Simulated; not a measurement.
**C6H4Si (charge +1): single-point calculation**

System: C6H4Si, charge +1, multiplicity 2.
Method: UKS PBE0-D4/def2-TZVPP.

The geometry comes from this level: PBE0-D4/def2-TZVPP.

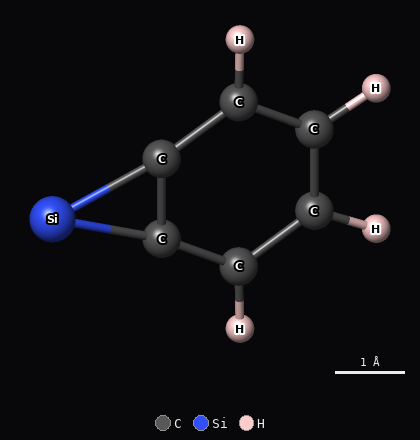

Fig. 1: The structure (ball-and-stick view, seen at a tilt). Bond lengths as drawn: C–C 1.38 to 1.41 Å, C–H 1.08 Å and C–Si 1.82 Å.

### Results in brief

```json
{"quantity": "outcome", "value": "converged"}
{"quantity": "total energy", "value": "−14145.7702 eV"}
{"quantity": "mean-field energy", "value": "−14145.4867 eV"}
{"quantity": "⟨S²⟩", "value": "0.761"}
{"quantity": "SCF solution under orbital rotations", "value": "stable"}
{"quantity": "hardware", "value": "4 threads of Intel Xeon (Sapphire Rapids), 64 GiB of memory available, shared host"}
{"quantity": "wall time", "value": "12 s (CPU time 43 s)"}
{"quantity": "peak memory", "value": "1.2 GiB"}
```

### Input
```yaml
crystal:
  periodic: [false, false, false]
  atoms:
    - { symbol: C, position_ang: [-1.90559468, -0.73645236, 0.07853523] }
    - { symbol: C, position_ang: [-1.92928036, 0.67590486, 0.03011972] }
    - { symbol: C, position_ang: [-0.77222057, 1.41798409, -0.02756462] }
    - { symbol: C, position_ang: [0.43073634, 0.70100339, -0.03581736] }
    - { symbol: C, position_ang: [0.45401332, -0.68694971, 0.01176089] }
    - { symbol: C, position_ang: [-0.72426446, -1.44156945, 0.07046357] }
    - { symbol: Si, position_ang: [2.12733265, 0.03366004, -0.05942845] }
    - { symbol: H, position_ang: [-2.85094588, -1.26653832, 0.12301715] }
    - { symbol: H, position_ang: [-2.89190531, 1.17583235, 0.03929317] }
    - { symbol: H, position_ang: [-0.80967209, 2.50134615, -0.06417227] }
    - { symbol: H, position_ang: [-0.72536894, -2.52554105, 0.10815298] }
magnetization:
  spin_polarized: true
  initial_magnetization: 1
total_charge: 1
basis:
  gaussian: { orbitals: def2-TZVPP }
hamiltonian:
  xc: pbe0
  dispersion: d4
```

Run as:
```bash
dft run input.yaml --threads 4 --pin off --max-ram 10240MiB --backend cpu --events-out ev --progress --plain --runs-dir out
```

### What the program printed
```
Engine: dft, x86_64-unknown-linux-gnu
Functional definition: PBE0
  parameter a = 0.25
  parameter kappa = 0.804
  parameter beta = 0.06672455060314922
  exchange = (1 - a)*pbe_x(kappa = kappa, mu = beta*pi^2/3) + a*exact_x
  correlation = pbe_c(beta = beta)
1607 factors; their error is unknown
mean field evaluation 1: about -14120.3777 eV, gradient 6.6e1 eV
mean field evaluation 2: about -13963.8810 eV, gradient 1.7e2 eV
mean field evaluation 4: about -14143.4393 eV, gradient 1.7e1 eV
mean field evaluation 8: about -14145.4599 eV, gradient 4.0e-1 eV
mean field evaluation 16: about -14145.4867 eV, gradient 1.8e-3 eV
mean field evaluation 32: about -14144.6103 eV, gradient 7.6e0 eV
mean field -14145.48669690 eV, -519.8370479559 hartree, gradient 2.0e-5 eV, S^2 0.761406; 4 other end points of the search recorded, 0 dependent functions left out
reference -14145.48672863 eV, -519.8370491217 hartree; 27, 26 occupied and 257, 258 virtual orbitals, 1607 factors
Total energy: -14145.77016137 eV, -519.8474650828 hartree
```
